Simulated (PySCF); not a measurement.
# FeOBr: structure of the doublet

The task is one start of a wider search on FeOBr: the doublet, from a linear start. It is relaxed, tested by its Hessian and followed downhill if it is a saddle.

Program: PySCF 2.14.0. Level of theory: PBE, basis Fe def2-SVP, O def2-SVP, Br def2-SVP, no relativity, density fitting. These are calculated values, not measurements.

## Step 1: Starting geometry

3 atoms, charge 0, spin multiplicity 2.

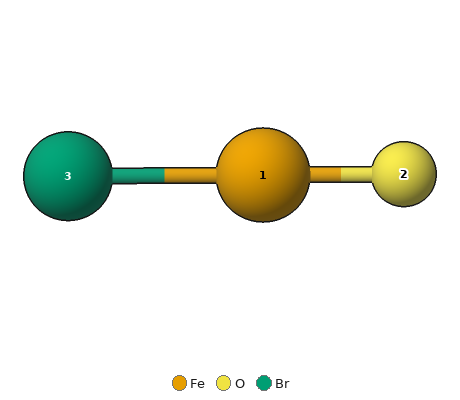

As it starts; iron amber, oxygen yellow, bromine teal; atoms are numbered from 1 in the order of the file.

```xyz
3
charge 0 multiplicity 2
Fe    0.0000    0.0000   -1.0273
O     0.0000    0.0000   -2.6873
Br    0.0000    0.0000    1.2727
```

## Step 2: Relaxing the doublet from the linear start

One driver script runs all steps and calls PySCF; scf.py shows how it sets up the SCF of each step. The optimiser is the driver's own. Before each start the driver seeks the lowest SCF state from one or more starting densities and follows internal instabilities, so scf.py alone need not reach the same state.

The program finds C∞v symmetry in the start, which this walk keeps. The walk stops when the largest gradient is under 0.0003 Eh/bohr and the energy has settled too.

Contents of scf.py:

```python
from pyscf import gto, scf, dft
mol = gto.M(atom='''
Fe     0.000000     0.000000    -1.027262
O      0.000000     0.000000    -2.687262
Br     0.000000     0.000000     1.272738''',
    basis={'Fe': 'def2-SVP', 'O': 'def2-SVP', 'Br': 'def2-SVP'},
    charge=0, spin=1)
mf = dft.UKS(mol, xc='PBE')
mf.grids.atom_grid = (50, 194)
aux = {'Fe': 'def2-universal-JKFIT', 'O': 'def2-universal-JKFIT', 'Br': 'def2-universal-JKFIT'}
mf = mf.density_fit(auxbasis=aux)
mf.kernel()
```

Energy and gradient, step by step:

| step | energy (Eh) | change (kJ/mol) | largest symmetric gradient (Eh/bohr) |
| --- | --- | --- | --- |
| 0 | -3911.850567 | 0.00 | 0.04630 |
| 1 | -3911.854379 | -10.01 | 0.01224 |
| 2 | -3911.854583 | -10.54 | 0.00568 |
| 3 | -3911.854614 | -10.63 | 0.00049 |
| 4 | -3911.854615 | -10.63 | 0.00016 |

The walk took 10 s on 4 threads, shared host.

Geometry (Å) and forces (eV/Å) at some steps:

```
step 0
Fe   0.000   0.000  -1.027   0.000   0.002  -1.993
O    0.000   0.000  -2.687   0.000   0.000   2.381
Br   0.000   0.000   1.273   0.000  -0.003  -0.388
step 1
Fe   0.000   0.000  -1.043   0.000   0.002  -0.452
O    0.000   0.000  -2.640   0.000   0.000   0.629
Br   0.000   0.000   1.241   0.000  -0.002  -0.177
step 2
Fe   0.000   0.000  -1.047   0.000   0.002   0.292
O    0.000   0.000  -2.622   0.000   0.000  -0.264
Br   0.000   0.000   1.227   0.000  -0.002  -0.028
step 3
Fe   0.000   0.000  -1.045   0.000   0.002   0.022
O    0.000   0.000  -2.626   0.000   0.000   0.004
Br   0.000   0.000   1.228   0.000  -0.002  -0.025
step 4
Fe   0.000   0.000  -1.044   0.000   0.002   0.007
O    0.000   0.000  -2.625   0.000   0.000   0.001
Br   0.000   0.000   1.228   0.000  -0.002  -0.008
```

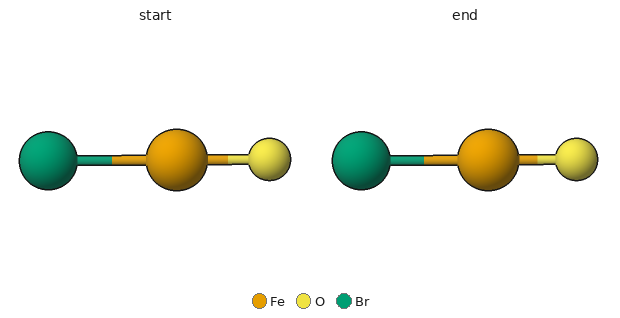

Start and end of the relaxation.

It settles in C∞v symmetry, 10.6 kJ/mol below the start, after 4 steps: Fe–Br 2.272 Å, Fe–O 1.581 Å; Br–Fe–O 180.0°.

## Step 3: Vibrations and properties at this point

On the finer grid the gradient is checked again; gradients at displacements of ±0.01 bohr then give force constants and infrared intensities.

Changes to scf.py since step 2:

```diff
@@ -3,3 +3,3 @@
-Fe     0.000000     0.000000    -1.027262
-O      0.000000     0.000000    -2.687262
-Br     0.000000     0.000000     1.272738''',
+Fe    -0.000000     0.000000    -1.020923
+O     -0.000000     0.000000    -2.601558
+Br     0.000000    -0.000000     1.250630''',
@@ -9 +9 @@
-mf.grids.atom_grid = (50, 194)
+mf.grids.atom_grid = (75, 302)
```

This SCF starts from the last density.

Log of the central SCF (cycles and frontier levels):

```text
init E= -3911.85463617193
[... the frontier-level lines of each cycle are left out ...]
cycle= 1 E= -3911.85463617228  delta_E= -3.47e-10  |g|= 3.19e-05  |ddm|= 9.55e-05
cycle= 2 E= -3911.85463612563  delta_E= 4.67e-08  |g|= 0.000374  |ddm|= 0.000254
cycle= 3 E= -3911.85463617308  delta_E= -4.75e-08  |g|= 2.23e-05  |ddm|= 0.000213
cycle= 4 E= -3911.85463617349  delta_E= -4.02e-10  |g|= 7.86e-06  |ddm|= 3.03e-05
cycle= 5 E= -3911.8546361741  delta_E= -6.16e-10  |g|= 7.84e-06  |ddm|= 8.41e-05
cycle= 6 E= -3911.85463619234  delta_E= -1.82e-08  |g|= 7.5e-06  |ddm|= 0.00264
cycle= 7 E= -3911.85463624248  delta_E= -5.01e-08  |g|= 3.81e-05  |ddm|= 0.0106
cycle= 8 E= -3911.85463624277  delta_E= -2.92e-10  |g|= 3.33e-05  |ddm|= 4.68e-05
cycle= 9 E= -3911.85463624762  delta_E= -4.85e-09  |g|= 2.58e-05  |ddm|= 0.00162
cycle= 10 E= -3911.85463625801  delta_E= -1.04e-08  |g|= 2.14e-05  |ddm|= 0.00655
cycle= 11 E= -3911.8546362586  delta_E= -5.95e-10  |g|= 1.57e-06  |ddm|= 0.00119
cycle= 12 E= -3911.85463625862  delta_E= -2.27e-11  |g|= 2.77e-06  |ddm|= 0.000249
Extra cycle  E= -3911.85463625821  delta_E= 4.17e-10  |g|= 3.49e-05  |ddm|= 2.34e-05
converged SCF energy = -3911.85463625821  <S^2> = 2.0904529  2S+1 = 3.0597078
```

The whole step took 30 s.

Geometry: C∞v; Fe–Br 2.272 Å, Fe–O 1.581 Å; Br–Fe–O 180.0°.

Harmonic modes (main isotopes):

```json
{"ω (cm⁻¹)": "41i", "IR (km/mol)": "16.1", "type": "bend"}
{"ω (cm⁻¹)": "40i", "IR (km/mol)": "16.0", "type": "bend"}
{"ω (cm⁻¹)": "302", "IR (km/mol)": "14.9", "type": "stretch"}
{"ω (cm⁻¹)": "946", "IR (km/mol)": "101", "type": "stretch"}
```

With 2 modes imaginary (up to 41i cm⁻¹) this point is a saddle.

Here the density breaks the symmetry of the frame, and no labels are given; pairs that should be degenerate can split.

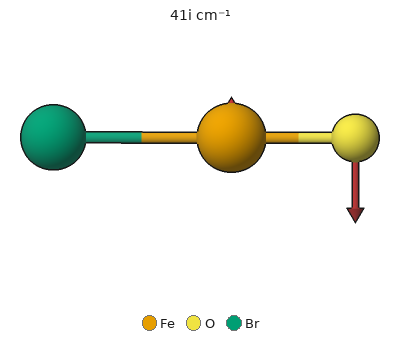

The imaginary mode, as arrows.

Constants and moments:

* Dipole moment: 0.17 D
* Highest occupied level: -5.84 eV
* Lowest empty level: -4.94 eV
* Rotational constants: 0.05813 cm⁻¹
* Zero-point energy (real modes): 7.5 kJ/mol
* Principal polarisabilities: 25.8, 25.8, 77.1 bohr³
* Atomisation energy without zero-point energy: 816 kJ/mol
* Principal traceless quadrupole moments about the centre of mass: -8.59, 4.29, 4.29 D Å
* Spin squared ⟨S²⟩: 2.090

Charges (e) and bond orders:

```
atom  Mulliken  Löwdin  polar tensor  spin (Mulliken)  Mayer order to Fe1
 Fe1      0.65    0.31          1.00             1.16                   –
  O2     -0.40   -0.19         -0.56            -0.05                2.19
 Br3     -0.25   -0.13         -0.44            -0.11                1.17
```

Mulliken populations on Fe1: s 6.56, p 12.39, d 6.39, f 0.00.

## Step 4: Downhill along the imaginary mode

The start is the last point, displaced along its most imaginary mode.

The program finds Cs symmetry in the start, which this walk keeps.

Changes to scf.py since step 3:

```diff
@@ -3,3 +3,3 @@
-Fe    -0.000000     0.000000    -1.020923
-O     -0.000000     0.000000    -2.601558
-Br     0.000000    -0.000000     1.250630''',
+Fe     0.121234     0.000000    -1.020795
+O     -0.250000     0.000000    -2.601430
+Br    -0.035258     0.000000     1.250758''',
@@ -9 +9 @@
-mf.grids.atom_grid = (75, 302)
+mf.grids.atom_grid = (50, 194)
```

Steps of the walk:

| step | energy (Eh) | change (kJ/mol) | largest symmetric gradient (Eh/bohr) |
| --- | --- | --- | --- |
| 0 | -3911.853552 | 0.00 | 0.02994 |
| 1 | -3911.854943 | -3.65 | 0.00517 |
| 2 | -3911.855025 | -3.87 | 0.00225 |
| 3 | -3911.855115 | -4.10 | 0.00314 |
| 4 | -3911.855221 | -4.38 | 0.00335 |
| 5 | -3911.855344 | -4.71 | 0.00338 |
| 6 | -3911.855473 | -5.04 | 0.00317 |
| 7 | -3911.855864 | -6.07 | 0.00419 |
| 8 | -3911.855958 | -6.32 | 0.00538 |
| 9 | -3911.856034 | -6.52 | 0.01216 |
| 10 | -3911.856238 | -7.05 | 0.00183 |
| 11 | -3911.856322 | -7.27 | 0.00056 |
| 12 | -3911.856326 | -7.28 | 0.00147 |
| 13 | -3911.856339 | -7.32 | 0.00019 |
| 14 | -3911.856340 | -7.32 | 0.00011 |

The walk took 48 s.

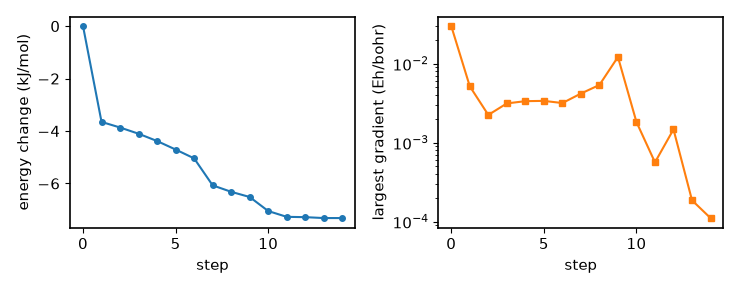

Energy and largest gradient along the walk.

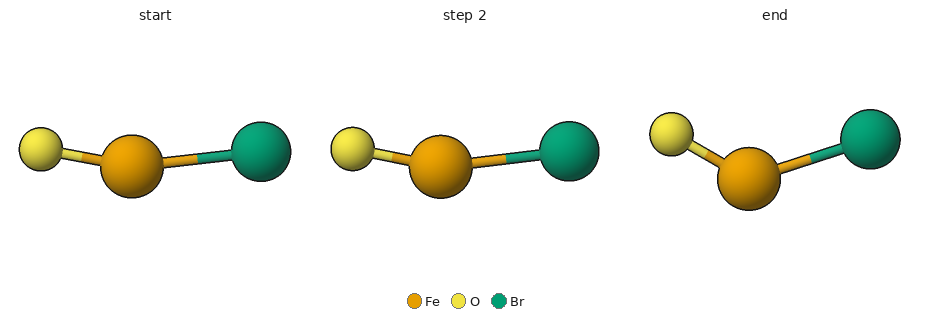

Start and end of the relaxation, with a step between.

End point (Cs, 14 steps, 7.3 kJ/mol gained): Fe–Br 2.239 Å, Fe–O 1.567 Å; Br–Fe–O 132.0°.

## Step 5: Is it a minimum? Harmonic modes

The same treatment as at the point before.

Changes to scf.py since step 4:

```diff
@@ -3,3 +3,3 @@
-Fe     0.121234     0.000000    -1.020795
-O     -0.250000     0.000000    -2.601430
-Br    -0.035258     0.000000     1.250758''',
+Fe     0.408521     0.000000    -0.989791
+O     -0.443127     0.000000    -2.304524
+Br    -0.198946     0.000000     1.164107''',
@@ -9 +9 @@
-mf.grids.atom_grid = (50, 194)
+mf.grids.atom_grid = (75, 302)
```

Log of the central SCF (cycles and frontier levels):

```text
init E= -3911.85626665079
[... the frontier-level lines of each cycle are left out ...]
cycle= 1 E= -3911.85626565298  delta_E= 9.98e-07  |g|= 0.00174  |ddm|= 0.00111
cycle= 2 E= -3911.85613306475  delta_E= 0.000133  |g|= 0.0201  |ddm|= 0.0124
cycle= 3 E= -3911.85626664757  delta_E= -0.000134  |g|= 0.000137  |ddm|= 0.0114
cycle= 4 E= -3911.85626665868  delta_E= -1.11e-08  |g|= 2.38e-05  |ddm|= 0.000166
cycle= 5 E= -3911.85626665893  delta_E= -2.56e-10  |g|= 4.76e-06  |ddm|= 3.68e-05
cycle= 6 E= -3911.85626665899  delta_E= -6.18e-11  |g|= 5.8e-06  |ddm|= 3.41e-05
Extra cycle  E= -3911.85626665809  delta_E= 8.99e-10  |g|= 5.39e-05  |ddm|= 4.27e-05
converged SCF energy = -3911.85626665809  <S^2> = 1.8720804  2S+1 = 2.9134724
```

The whole step took 34 s.

Geometry: Cs; Fe–Br 2.238 Å, Fe–O 1.566 Å; Br–Fe–O 131.3°.

Harmonic modes (main isotopes):

```csv
symmetry,ω (cm⁻¹),IR (km/mol)
a',96,5.6
a',323,30.4
a',963,89.7
```

All wavenumbers are real: a minimum.

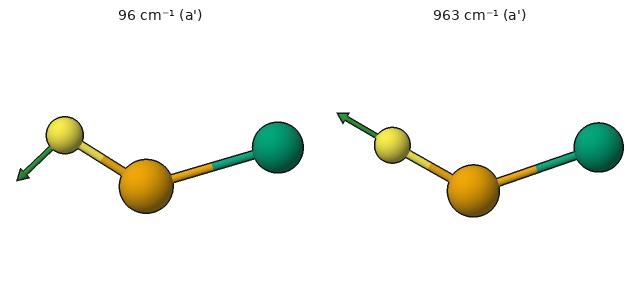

Displacements of 2 of the modes, as arrows (one member where a mode is degenerate).

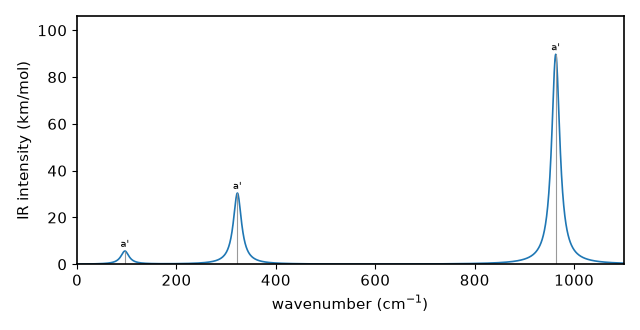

The harmonic infrared spectrum (widths in cm⁻¹). Lines are broadened to a width of 20 cm⁻¹ (Lorentzian).

Constants and moments:

- Dipole moment: 2.18 D
- Highest occupied level: -5.41 eV
- Lowest empty level: -4.66 eV
- Rotational constants: 1.295, 0.06763, 0.06427 cm⁻¹
- Zero-point energy: 8.3 kJ/mol
- Principal polarisabilities: 28.3, 33.7, 69.4 bohr³
- Atomisation energy without zero-point energy: 820 kJ/mol
- Principal traceless quadrupole moments about the centre of mass: -7.55, 1.76, 5.80 D Å
- Entropy at 298.15 K and 1 bar (electronic part: spin only): 303.1 J/(mol K)
- Heat capacity Cp at 298.15 K: 50.0 J/(mol K)
- Enthalpy at 298.15 K above 0 K: 13.01 kJ/mol
- Rotational symmetry number: 1
- Spin squared ⟨S²⟩: 1.872

Charges (e) and bond orders:

```csv
atom,Mulliken,Löwdin,polar tensor,spin (Mulliken),Mayer order to Fe1
Fe1,0.57,0.24,0.99,1.08,–
O2,-0.36,-0.15,-0.54,-0.08,2.23
Br3,-0.21,-0.08,-0.44,0.00,1.23
```

Outer orbital energies (eV). α occupied: -9.66, -9.02, -8.59, -7.75, -7.50, -6.25, -6.18, -5.75; empty: -4.62, -4.55, -1.69, 1.41. β occupied: -9.77, -9.43, -9.27, -8.39, -7.54, -7.47, -5.54, -5.41; empty: -4.66, -4.34, -4.19, -1.24.

Mulliken populations on Fe1: s 6.56, p 12.44, d 6.42, f 0.00.

## Step 6: The points found, side by side

| spin | group | bonds | imaginary modes (cm⁻¹) | ΔE (kJ/mol) | with zero-point energy |
| --- | --- | --- | --- | --- | --- |
| broken-symmetry (Ms = 1/2) | Cs | Fe–Br 2.238 Å, Fe–O 1.566 Å | none | 0.0 | 0.0 |
| broken-symmetry (Ms = 1/2) | C∞v (density of lower symmetry) | Fe–Br 2.272 Å, Fe–O 1.581 Å | 41i, 40i | 4.3 | – |

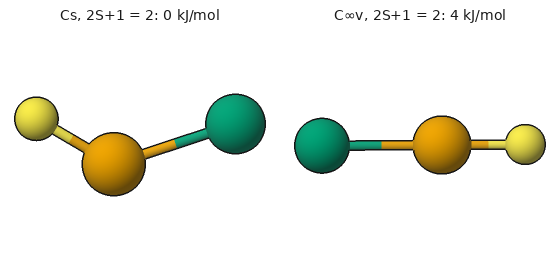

The points, lowest first (iron amber, oxygen yellow, bromine teal).

## Step 7: Outcome

| quantity | value |
| --- | --- |
| minimum | broken-symmetry (Ms = 1/2), Cs |
| geometry | Fe–Br 2.238 Å, Fe–O 1.566 Å; Br–Fe–O 131.3° |
| wavenumbers (cm⁻¹) | 96 (a'), 323 (a'), 963 (a') |
| dipole moment | 2.18 D |
| highest occupied, lowest empty level (either spin) | -5.41, -4.66 eV |
| polar-tensor charge of Fe1 | +0.99 e |
| zero-point energy | 8.3 kJ/mol |
| entropy at 298.15 K | 303.1 J/(mol K) |
| atomisation energy (no zero-point energy) | 820 kJ/mol |
| ⟨S²⟩ | 1.872 |

What this shows: The linear start (C∞v) ends in a minimum of Cs symmetry, after a stop at a second-order saddle point 4.3 kJ/mol higher, from which it was pushed off along an imaginary mode. The determinant is spin-contaminated (⟨S²⟩ = 1.87 against 0.75), so it is no pure spin state. The strongest infrared band lies at 963 cm⁻¹ (a', stretch). Only this shape and spin were tried, so other structures or states may lie lower. The determinant is spin-contaminated (⟨S²⟩ = 1.87, pure value 0.75). One determinant may miss the lowest occupation of an open d or f shell.

The search up to here took 3.1 min on 4 threads, shared host.
